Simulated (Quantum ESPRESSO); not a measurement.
# Complex bands of CaF2 (fluorite type) under compression and tension, part 2 of 4

Wanted: energy, gap and decay constants of CaF2 (fluorite type) over a range of lattice constants.

Quantum ESPRESSO 7.5; plane-wave DFT, PBE, GBRV ultrasoft pseudopotentials.

So far: The structure; Self-consistent run, a = 5.17 Å.

## Step 3: Complex bands with pwcond.x, a = 5.17 Å

Level of this step: complex band structure by pwcond; plane-wave DFT, PBE, GBRV ultrasoft pseudopotentials (Quantum ESPRESSO).

ikind = 0 solves one period of the crystal for all kz, real and complex, at each energy and k across. ewind and epsproj trim the two-dimensional plane-wave basis; nz1 sets the subslabs.

File a0.cbs.in:

```
&inputcond
  outdir = './out'
  prefixl = 'a0.scf'
  band_file = 'a0.cbs'
  ikind = 0
  ewind = 4.0
  epsproj = 1e-05
  nz1 = 7
  energy0 = 9.45
  denergy = -0.15
/
3
  0.00000000 0.00000000 1.00000000
  0.50000000 0.00000000 1.00000000
  0.50000000 0.50000000 1.00000000
71
```

Command:

```console
$ OMP_NUM_THREADS=1 mpirun -n 4 pwcond.x -in a0.cbs.in > a0.cbs.out
```

Output:

```text
[banner, memory and clock lines left out]
Program PWCOND v.7.5 starts

          URL

     ./out/a0.scf.save/

     IMPORTANT: XC functional enforced from input :
     Exchange-correlation= PBE
                           (   1   4   3   4   0   0   0)
     Any further DFT definition will be discarded
     Please, verify this is what you really want

     Check: negative core charge=   -0.000001
     Reading collected, re-writing distributed wavefunctions

===== INPUT FILE containing the left lead =====

     GEOMETRY:

     lattice parameter (alat)  =       6.9084  a.u.
     the volume                =     466.2708 (a.u.)^3
     the cross section         =      47.7253 (a.u.)^2
     l of the unit cell        =       1.4142 (alat)
     number of atoms/cell      =            6
     number of atomic types    =            2

     crystal axes: (cart. coord. in units of alat)
               a(1) = (  1.0000  0.0000  0.0000 )
               a(2) = (  0.0000  1.0000  0.0000 )
               a(3) = (  0.0000  0.0000  1.4142 )

   Cartesian axes

     site n.     atom                  positions (alat units)
          1        Ca     tau(  1)=(  0.0000  0.0000  1.4142  )
          2        F      tau(  2)=(  0.5000  0.0000  0.3536  )
          3        F      tau(  3)=(  0.0000  0.5000  0.3536  )
          4        Ca     tau(  4)=(  0.5000  0.5000  0.7071  )
          5        F      tau(  5)=(  0.5000  0.0000  1.0607  )
          6        F      tau(  6)=(  0.0000  0.5000  1.0607  )

     nr1s                      =           27
     nr2s                      =           27
     nr3s                      =           40
     nr1sx                     =           27
     nr2sx                     =           27
     nr3sx                     =           40
     nr1                       =           32
     nr2                       =           32
     nr3                       =           45
     nr1x                      =           32
     nr2x                      =           32
     nr3x                      =           45

 _______________________________
  Radii of nonlocal spheres:

     type       ibeta     ang. mom.          radius (alat units)
       Ca         1         0                    0.2912
       Ca         2         0                    0.2912
       Ca         3         1                    0.2912
       Ca         4         1                    0.2912
       Ca         5         2                    0.2912
       Ca         6         2                    0.2912
       F          1         0                    0.2044
       F          2         0                    0.2044
       F          3         1                    0.2044
       F          4         1                    0.2044
----- General information -----

----- Complex band structure calculation -----

     nrx                       =           27
     nry                       =           27
     nz1                       =            7

     energy0               =         9.4E+00
     denergy               =        -1.5E-01
     nenergy               =         71
     ecut2d                =         4.0E+01
     ewind                 =         4.0E+00
     epsproj               =         1.0E-05

     number of k_|| points=    3
                       cryst. coord.
        k(    1) = (   0.0000000   0.0000000), wk =   0.3333333
        k(    2) = (   0.5000000   0.0000000), wk =   0.3333333
        k(    3) = (   0.5000000   0.5000000), wk =   0.3333333
----- Information about left lead -----

     nocros                   =           18
     noins                    =           50
     norb                     =           86
     norbf                    =           86
     nrz                      =           40

      iorb      type   ibeta   ang. mom.   m       position (alat)
        1        1       1        0        1   taunew(   1)=(  0.0000  0.0000  0.0000)
        2        1       2        0        1   taunew(   2)=(  0.0000  0.0000  0.0000)
        3        1       3        1        1   taunew(   3)=(  0.0000  0.0000  0.0000)
        4        1       3        1        2   taunew(   4)=(  0.0000  0.0000  0.0000)
        5        1       3        1        3   taunew(   5)=(  0.0000  0.0000  0.0000)
        6        1       4        1        1   taunew(   6)=(  0.0000  0.0000  0.0000)
        7        1       4        1        2   taunew(   7)=(  0.0000  0.0000  0.0000)
        8        1       4        1        3   taunew(   8)=(  0.0000  0.0000  0.0000)
        9        1       5        2        1   taunew(   9)=(  0.0000  0.0000  0.0000)
       10        1       5        2        2   taunew(  10)=(  0.0000  0.0000  0.0000)
       11        1       5        2        3   taunew(  11)=(  0.0000  0.0000  0.0000)
       12        1       5        2        4   taunew(  12)=(  0.0000  0.0000  0.0000)
       13        1       5        2        5   taunew(  13)=(  0.0000  0.0000  0.0000)
       14        1       6        2        1   taunew(  14)=(  0.0000  0.0000  0.0000)
       15        1       6        2        2   taunew(  15)=(  0.0000  0.0000  0.0000)
       16        1       6        2        3   taunew(  16)=(  0.0000  0.0000  0.0000)
       17        1       6        2        4   taunew(  17)=(  0.0000  0.0000  0.0000)
       18        1       6        2        5   taunew(  18)=(  0.0000  0.0000  0.0000)
       19        2       1        0        1   taunew(  19)=(  0.5000  0.0000  0.3536)
       20        2       2        0        1   taunew(  20)=(  0.5000  0.0000  0.3536)
       21        2       3        1        1   taunew(  21)=(  0.5000  0.0000  0.3536)
       22        2       3        1        2   taunew(  22)=(  0.5000  0.0000  0.3536)
       23        2       3        1        3   taunew(  23)=(  0.5000  0.0000  0.3536)
       24        2       4        1        1   taunew(  24)=(  0.5000  0.0000  0.3536)
       25        2       4        1        2   taunew(  25)=(  0.5000  0.0000  0.3536)
       26        2       4        1        3   taunew(  26)=(  0.5000  0.0000  0.3536)
       27        2       1        0        1   taunew(  27)=(  0.0000  0.5000  0.3536)
       28        2       2        0        1   taunew(  28)=(  0.0000  0.5000  0.3536)
       29        2       3        1        1   taunew(  29)=(  0.0000  0.5000  0.3536)
       30        2       3        1        2   taunew(  30)=(  0.0000  0.5000  0.3536)
       31        2       3        1        3   taunew(  31)=(  0.0000  0.5000  0.3536)
       32        2       4        1        1   taunew(  32)=(  0.0000  0.5000  0.3536)
       33        2       4        1        2   taunew(  33)=(  0.0000  0.5000  0.3536)
       34        2       4        1        3   taunew(  34)=(  0.0000  0.5000  0.3536)
       35        1       1        0        1   taunew(  35)=(  0.5000  0.5000  0.7071)
       36        1       2        0        1   taunew(  36)=(  0.5000  0.5000  0.7071)
       37        1       3        1        1   taunew(  37)=(  0.5000  0.5000  0.7071)
       38        1       3        1        2   taunew(  38)=(  0.5000  0.5000  0.7071)
       39        1       3        1        3   taunew(  39)=(  0.5000  0.5000  0.7071)
       40        1       4        1        1   taunew(  40)=(  0.5000  0.5000  0.7071)
       41        1       4        1        2   taunew(  41)=(  0.5000  0.5000  0.7071)
       42        1       4        1        3   taunew(  42)=(  0.5000  0.5000  0.7071)
       43        1       5        2        1   taunew(  43)=(  0.5000  0.5000  0.7071)
       44        1       5        2        2   taunew(  44)=(  0.5000  0.5000  0.7071)
       45        1       5        2        3   taunew(  45)=(  0.5000  0.5000  0.7071)
       46        1       5        2        4   taunew(  46)=(  0.5000  0.5000  0.7071)
       47        1       5        2        5   taunew(  47)=(  0.5000  0.5000  0.7071)
       48        1       6        2        1   taunew(  48)=(  0.5000  0.5000  0.7071)
       49        1       6        2        2   taunew(  49)=(  0.5000  0.5000  0.7071)
       50        1       6        2        3   taunew(  50)=(  0.5000  0.5000  0.7071)
       51        1       6        2        4   taunew(  51)=(  0.5000  0.5000  0.7071)
       52        1       6        2        5   taunew(  52)=(  0.5000  0.5000  0.7071)
       53        2       1        0        1   taunew(  53)=(  0.5000  0.0000  1.0607)
       54        2       2        0        1   taunew(  54)=(  0.5000  0.0000  1.0607)
       55        2       3        1        1   taunew(  55)=(  0.5000  0.0000  1.0607)
       56        2       3        1        2   taunew(  56)=(  0.5000  0.0000  1.0607)
       57        2       3        1        3   taunew(  57)=(  0.5000  0.0000  1.0607)
       58        2       4        1        1   taunew(  58)=(  0.5000  0.0000  1.0607)
       59        2       4        1        2   taunew(  59)=(  0.5000  0.0000  1.0607)
       60        2       4        1        3   taunew(  60)=(  0.5000  0.0000  1.0607)
       61        2       1        0        1   taunew(  61)=(  0.0000  0.5000  1.0607)
       62        2       2        0        1   taunew(  62)=(  0.0000  0.5000  1.0607)
       63        2       3        1        1   taunew(  63)=(  0.0000  0.5000  1.0607)
       64        2       3        1        2   taunew(  64)=(  0.0000  0.5000  1.0607)
       65        2       3        1        3   taunew(  65)=(  0.0000  0.5000  1.0607)
       66        2       4        1        1   taunew(  66)=(  0.0000  0.5000  1.0607)
       67        2       4        1        2   taunew(  67)=(  0.0000  0.5000  1.0607)
       68        2       4        1        3   taunew(  68)=(  0.0000  0.5000  1.0607)
       69        1       1        0        1   taunew(  69)=(  0.0000  0.0000  1.4142)
       70        1       2        0        1   taunew(  70)=(  0.0000  0.0000  1.4142)
       71        1       3        1        1   taunew(  71)=(  0.0000  0.0000  1.4142)
       72        1       3        1        2   taunew(  72)=(  0.0000  0.0000  1.4142)
       73        1       3        1        3   taunew(  73)=(  0.0000  0.0000  1.4142)
       74        1       4        1        1   taunew(  74)=(  0.0000  0.0000  1.4142)
       75        1       4        1        2   taunew(  75)=(  0.0000  0.0000  1.4142)
       76        1       4        1        3   taunew(  76)=(  0.0000  0.0000  1.4142)
       77        1       5        2        1   taunew(  77)=(  0.0000  0.0000  1.4142)
       78        1       5        2        2   taunew(  78)=(  0.0000  0.0000  1.4142)
       79        1       5        2        3   taunew(  79)=(  0.0000  0.0000  1.4142)
       80        1       5        2        4   taunew(  80)=(  0.0000  0.0000  1.4142)
       81        1       5        2        5   taunew(  81)=(  0.0000  0.0000  1.4142)
       82        1       6        2        1   taunew(  82)=(  0.0000  0.0000  1.4142)
       83        1       6        2        2   taunew(  83)=(  0.0000  0.0000  1.4142)
       84        1       6        2        3   taunew(  84)=(  0.0000  0.0000  1.4142)
       85        1       6        2        4   taunew(  85)=(  0.0000  0.0000  1.4142)
       86        1       6        2        5   taunew(  86)=(  0.0000  0.0000  1.4142)
 ngper, shell number =          145          23
 ngper, n2d =          145         120
---  E-Ef =    9.4500000  k =    0.0000000   0.0000000
---  ie =          1  ik =          1
 Nchannels of the left tip =            0
 Right moving states:
   k1(2pi/a)   k2(2pi/a)   E-Ef (eV)
 Left moving states:
   k1(2pi/a)   k2(2pi/a)   E-Ef (eV)

---  E-Ef =    9.3000000  k =    0.0000000   0.0000000
---  ie =          2  ik =          1
 Nchannels of the left tip =            2
 Right moving states:
   k1(2pi/a)   k2(2pi/a)   E-Ef (eV)
   0.3606409  -0.0000000   9.3000000
  -0.4746380  -0.0000000   9.3000000
 Left moving states:
   k1(2pi/a)   k2(2pi/a)   E-Ef (eV)
  -0.3606409   0.0000000   9.3000000
   0.4746377   0.0000000   9.3000000
[... further energies and points left out ...]
---  E-Ef =   -0.9000000  k =    0.5000000   0.5000000
---  ie =         70  ik =          3
 Nchannels of the left tip =            2
 Right moving states:
   k1(2pi/a)   k2(2pi/a)   E-Ef (eV)
  -0.3553379   0.0000000  -0.9000000
  -0.3553379   0.0000000  -0.9000000
 Left moving states:
   k1(2pi/a)   k2(2pi/a)   E-Ef (eV)
   0.3553380   0.0000000  -0.9000000
   0.3553380   0.0000000  -0.9000000

---  E-Ef =   -1.0500000  k =    0.5000000   0.5000000
---  ie =         71  ik =          3
 Nchannels of the left tip =            2
 Right moving states:
   k1(2pi/a)   k2(2pi/a)   E-Ef (eV)
  -0.4256702   0.0000000  -1.0500000
  -0.4256702   0.0000000  -1.0500000
 Left moving states:
   k1(2pi/a)   k2(2pi/a)   E-Ef (eV)
   0.4256704   0.0000000  -1.0500000
   0.4256704   0.0000000  -1.0500000

Note: The following floating-point exceptions are signalling: IEEE_UNDERFLOW_FLAG
Note: The following floating-point exceptions are signalling: IEEE_UNDERFLOW_FLAG
Note: The following floating-point exceptions are signalling: IEEE_UNDERFLOW_FLAG
Note: The following floating-point exceptions are signalling: IEEE_UNDERFLOW_FLAG
```

Elapsed: 2.4 min, on 4 MPI ranks of Arm Neoverse V1, shared host; peak memory 0.25 GiB.

This step gave:

- peak of the smallest κ at the zone centre: 0.542 Å⁻¹
- energy of the peak at the zone centre: 3.9 eV
- peak of the smallest κ at (1/2, 0): 0.733 Å⁻¹
- peak of the smallest κ at (1/2, 1/2): 0.891 Å⁻¹

K across = (0, 0) in the cell's reciprocal vectors; values within 0.0025 1/Å of each other count once, columns are sorted by size at each energy, a dash where no further value was kept. The Im kz of the slowest decaying states by energy, zero at the highest filled level of the SCF mesh:

```csv
energy (eV),decay 1 (Å⁻¹),decay 2 (Å⁻¹),decay 3 (Å⁻¹)
-1.05,0.404,0.836,1.33
0.00,0.201,0.546,1.28
1.05,0.398,0.874,1.22
1.95,0.477,0.504,0.989
3.00,0.526,0.575,1.07
4.05,0.542,0.613,1.02
4.95,0.533,0.628,0.938
6.00,0.491,0.625,0.822
7.05,0.398,0.602,0.667
7.95,0.232,0.455,0.561
9.00,0.475,0.592,0.64
```

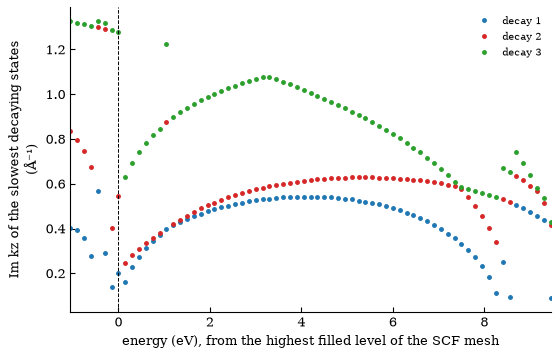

Im kz of the slowest decaying states against energy.

K across = (1/2, 0) in the cell's reciprocal vectors; values within 0.0025 1/Å of each other count once, columns are sorted by size at each energy, a dash where no further value was kept. The Im kz of the slowest decaying states by energy, zero at the highest filled level of the SCF mesh:

```csv
energy (eV),decay 1 (Å⁻¹),decay 2 (Å⁻¹),decay 3 (Å⁻¹)
-1.050,0.112,0.168,0.175
-0.450,0.496,0.606,1.69
0.000,0.245,0.643,0.746
0.450,0.396,0.738,0.841
1.050,0.508,0.827,0.93
1.500,0.565,0.875,0.977
1.950,0.609,0.914,1.01
2.550,0.653,0.953,1.04
3.000,0.679,0.976,1.05
3.450,0.698,0.994,1.05
4.050,0.718,1.01,1.04
4.500,0.727,1.02,1.03
4.950,0.732,1.01,1.02
5.550,0.731,0.971,1.02
6.000,0.724,0.94,1.02
6.450,0.708,0.91,1.02
7.050,0.668,0.874,1.00
7.500,0.621,0.854,0.984
7.950,0.557,0.839,0.961
8.550,0.437,0.828,0.916
9.000,0.298,0.828,0.865
```

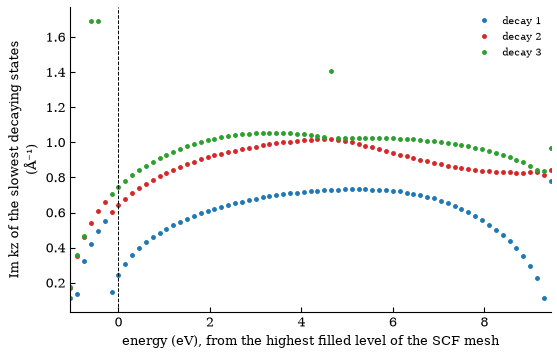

Im kz of the slowest decaying states, plotted against energy.

K across = (1/2, 1/2) in the cell's reciprocal vectors; values within 0.0025 1/Å of each other count once, columns are sorted by size at each energy, a dash where no further value was kept. The Im kz of the slowest decaying states by energy, zero at the highest filled level of the SCF mesh:

```csv
energy (eV),decay 1 (Å⁻¹),decay 2 (Å⁻¹),decay 3 (Å⁻¹)
-1.050,0.513,0.837,1.82
-0.450,0.089,0.639,1.77
0.000,0.394,0.705,1.74
0.450,0.522,0.692,0.696
1.050,0.631,0.812,0.917
1.500,0.689,0.843,1.01
1.950,0.735,0.868,1.08
2.550,0.783,0.892,1.14
3.000,0.812,0.904,1.17
3.450,0.837,0.911,1.20
4.050,0.864,0.911,1.22
4.500,0.881,0.904,1.23
4.950,0.889,0.895,1.24
5.550,0.857,0.912,1.24
6.000,0.822,0.922,1.24
6.450,0.775,0.931,1.24
7.050,0.691,0.941,1.22
7.500,0.605,0.948,1.20
7.950,0.485,0.954,1.18
8.550,0.106,0.962,1.11
9.000,0.107,0.967,1.05
```

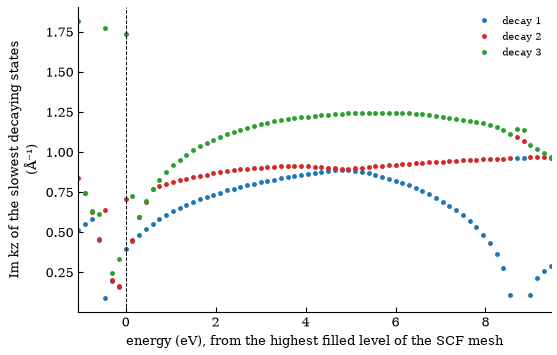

Im kz of the slowest decaying states, plotted against energy.

## Step 4: Ground state, a = 5.252 Å

File a1.scf.in:

```
&control
  prefix = 'a1.scf'
  outdir = './out'
  pseudo_dir = './pseudo'
  calculation = 'scf'
  tprnfor = .true.
/
&system
  ibrav = 0
  nat = 6
  ntyp = 2
  ecutwfc = 40
  ecutrho = 200
  occupations = 'fixed'
  nbnd = 28
/
&electrons
  conv_thr = 1e-09
  mixing_beta = 0.6
  electron_maxstep = 120
/
ATOMIC_SPECIES
  Ca  40.0780  ca_pbe_v1.uspp.F.UPF
  F   18.9984  f_pbe_v1.4.uspp.F.UPF
CELL_PARAMETERS angstrom
  3.71372481479175 0.00000000000000 0.00000000000000
  0.00000000000000 3.71372481479175 0.00000000000000
  0.00000000000000 0.00000000000000 5.25200000000000
ATOMIC_POSITIONS crystal
  Ca  0.000000000000 0.000000000000 0.000000000000
  F   0.500000000000 0.000000000000 0.250000000000
  F   0.000000000000 0.500000000000 0.250000000000
  Ca  0.500000000000 0.500000000000 0.500000000000
  F   0.500000000000 0.000000000000 0.750000000000
  F   0.000000000000 0.500000000000 0.750000000000
K_POINTS automatic
  6 6 6 0 0 0
```

Command:

```console
$ OMP_NUM_THREADS=1 mpirun -n 4 pw.x -nk 4 -in a1.scf.in > a1.scf.out
```

Output:

```text
[banner, memory and clock lines left out]
Program PWSCF v.7.5 starts
[...]
Message from routine setup:
[...]
number of electrons       =        48.00
     number of Kohn-Sham states=           28
     kinetic-energy cutoff     =      40.0000  Ry
     charge density cutoff     =     200.0000  Ry
[...]
number of k points=    40
[...]
Dense  grid:    23349 G-vectors     FFT dimensions: (  32,  32,  45)
[...]
Starting wfcs are   36 randomized atomic wfcs
[...]
estimated scf accuracy    <       0.66206339 Ry
[...]
estimated scf accuracy    <       0.27564110 Ry
[...]
estimated scf accuracy    <       0.00566894 Ry
[...]
estimated scf accuracy    <       0.00226105 Ry
[...]
estimated scf accuracy    <       0.00001407 Ry
[...]
estimated scf accuracy    <       0.00000059 Ry
[...]
estimated scf accuracy    <       0.00000041 Ry
[...]
estimated scf accuracy    <       0.00000055 Ry
[...]
estimated scf accuracy    <       0.00000002 Ry
[...]
estimated scf accuracy    <          1.3E-09 Ry
[...]
highest occupied, lowest unoccupied level (ev):     4.5911   12.6138
!    total energy              =    -345.38394931 Ry
     estimated scf accuracy    <          1.5E-11 Ry
[...]
one-electron contribution =    -121.61663444 Ry
     hartree contribution      =      87.94654438 Ry
     xc contribution           =     -62.00940367 Ry
     ewald contribution        =    -249.70445558 Ry
     convergence has been achieved in  11 iterations
[...]
Total force =     0.000000     Total SCF correction =     0.000000
[...]
```

The job ended after 11 s (4 MPI ranks; peak memory 0.32 GiB; 45 s of CPU time).

Read from the output:

- free energy: -4699.1880 eV
- valence top, on the run's zero: 4.591 eV
- conduction bottom, on the run's zero: 12.61 eV
- gap by band count: 8.023 eV

## Step 5: Complex bands with pwcond.x, a = 5.252 Å

a1.cbs.in is the input of step 3 with these lines changed:

```diff
@@ -2,4 +2,4 @@
   outdir = './out'
-  prefixl = 'a0.scf'
-  band_file = 'a0.cbs'
+  prefixl = 'a1.scf'
+  band_file = 'a1.cbs'
   ikind = 0
```

Command:

```console
$ OMP_NUM_THREADS=1 mpirun -n 4 pwcond.x -in a1.cbs.in > a1.cbs.out
```

Output:

```text
[banner, memory and clock lines left out]
Program PWCOND v.7.5 starts
[citation notice left out]

[...]
./out/a1.scf.save/

     IMPORTANT: XC functional enforced from input :
     Exchange-correlation= PBE
                           (   1   4   3   4   0   0   0)
     Any further DFT definition will be discarded
     Please, verify this is what you really want

     Check: negative core charge=   -0.000001
     Reading collected, re-writing distributed wavefunctions

===== INPUT FILE containing the left lead =====

     GEOMETRY:

[...]
Right moving states:
   k1(2pi/a)   k2(2pi/a)   E-Ef (eV)
  -0.3766589   0.0000000  -0.9000000
  -0.3766589   0.0000000  -0.9000000
 Left moving states:
   k1(2pi/a)   k2(2pi/a)   E-Ef (eV)
   0.3766591  -0.0000000  -0.9000000
   0.3766591  -0.0000000  -0.9000000

---  E-Ef =   -1.0500000  k =    0.5000000   0.5000000
---  ie =         71  ik =          3
 Nchannels of the left tip =            2
 Right moving states:
   k1(2pi/a)   k2(2pi/a)   E-Ef (eV)
  -0.4472470   0.0000000  -1.0500000
  -0.4472470   0.0000000  -1.0500000
 Left moving states:
   k1(2pi/a)   k2(2pi/a)   E-Ef (eV)
   0.4472471  -0.0000000  -1.0500000
   0.4472471  -0.0000000  -1.0500000

[...]
```

Elapsed: 2.5 min, on 4 MPI ranks; peak memory 0.25 GiB; 9.9 min of CPU time.

This step gave:

- peak of the smallest κ at the zone centre: 0.537 Å⁻¹
- peak of the smallest κ at (1/2, 0): 0.727 Å⁻¹
- peak of the smallest κ at (1/2, 1/2): 0.887 Å⁻¹

(Part 2 of 4 ends here.)

[Logs are printed without paths, hosts, clocks, repeated set-up lines and the standing remarks that a program may print on its own settings, such as how far it seeks lower states.]

[Hosts, paths, dates, database ids (printed as entryN), source tags and the programs' standing remarks are cut or masked in the printed files.]

[Maps of the electrostatic potential energy from the unnamed code leave out the sawtooth potential of an applied field or a dipole correction, so their vacuum need not be flat; planar profiles and work functions include it.]
